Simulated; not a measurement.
Input

```
crystal:
  lattice:
    - [4.66288332, 0.0, 0.0]
    - [0.0, 4.66288332, 0.0]
    - [0.0, 0.0, 8.2552718]
  atoms:
    - { symbol: Ga, position: [0.5, 0.5, 0.0] }
    - { symbol: Ge, position: [0.0, 0.0, 0.5] }
    - { symbol: Cl, position: [0.0, 0.5, 0.29635465] }
    - { symbol: Cl, position: [0.0, 0.5, 0.70364535] }
    - { symbol: Cl, position: [0.5, 0.0, 0.29635465] }
    - { symbol: Cl, position: [0.5, 0.0, 0.70364535] }
    - { symbol: Cl, position: [0.0, 0.0, 0.0] }
kpoints:
  mp_grid: { grid: [4, 4, 4] }
hamiltonian:
  xc: pbesol
scf:
  occupations: { method: fermi_dirac, width: 0.03 }
relax:
  f_tol: 0.01
  cell: {}
  max_steps: 120
output:
  write_density: true
  write_potential: true
  elf: true
  volumetric_format: npy
```

Run with:

```sh
dft run input.yaml --threads 4 --pin off --max-ram 4608MiB --backend cpu --events-out ev --progress --plain --runs-dir out
```

Below, planes, directions and counts refer to the conventional cell (a = 4.17 Å, b = 4.17 Å, c = 9.15 Å, α = 90.00°, β = 90.00°, γ = 90.00°).

The fields are those of the run's last geometry, not of the input's.

Space group P4/mmm; a cell that goes back to a database of computed crystals (as listed there, or changed since), not necessarily the ambient phase; started from the MgPPd5-123 prototype, which need not be the ambient phase.

The calculation used DFT, PBEsol, plane waves, PAW.

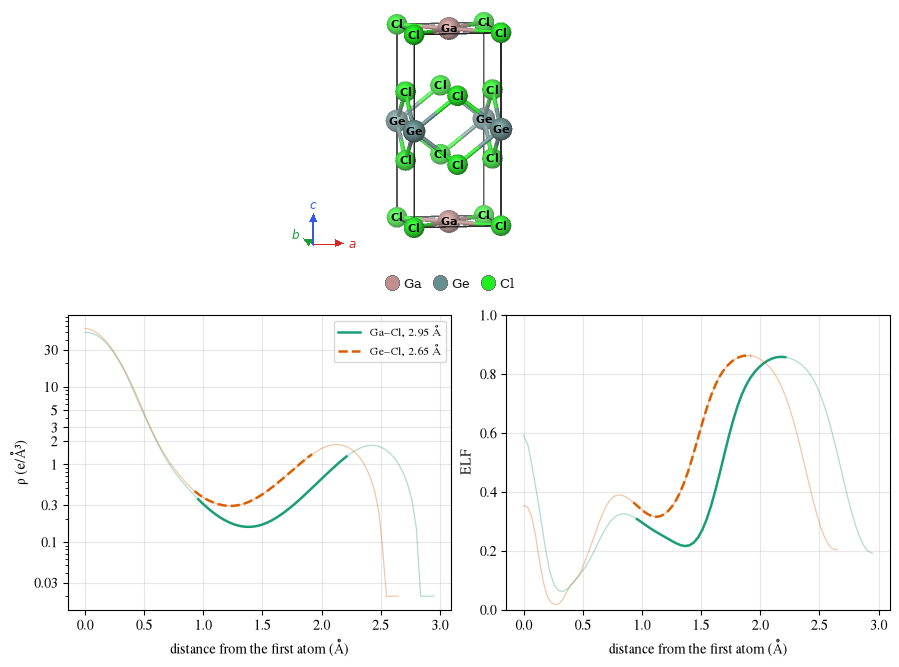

GaGeCl$_{5}$. Valence charge density (pseudo) and electron localisation function along straight lines between neighbouring atoms. Thin, pale parts lie inside the atomic spheres. The structure is drawn too.

The density is the valence pseudo-density of a PAW calculation; it isn't the true density close to the nuclei.

**What can be read from the curves?**

Ga–Cl (2.95 Å): ρ at the midpoint is about 0.16 e/Å³; the ELF peaks at about 0.85 in the valence shell of Cl, 0.8 Å from its nucleus, and drops to about 0.20 between the two atoms; no shared electron pair shows on this line.
Ge–Cl (2.65 Å): ρ is about 0.3 e/Å³ halfway; the ELF peaks at about 0.85 in the valence shell of Cl, 0.8 Å from its nucleus, and drops to about 0.30 between the two atoms.

Timing: the PBEsol relaxation behind this (7 atoms in its input) took 35 s (wall time) on 4 threads of Arm Neoverse V2, with a peak memory of 0.52 GiB. The host was shared, and the program was a development build.
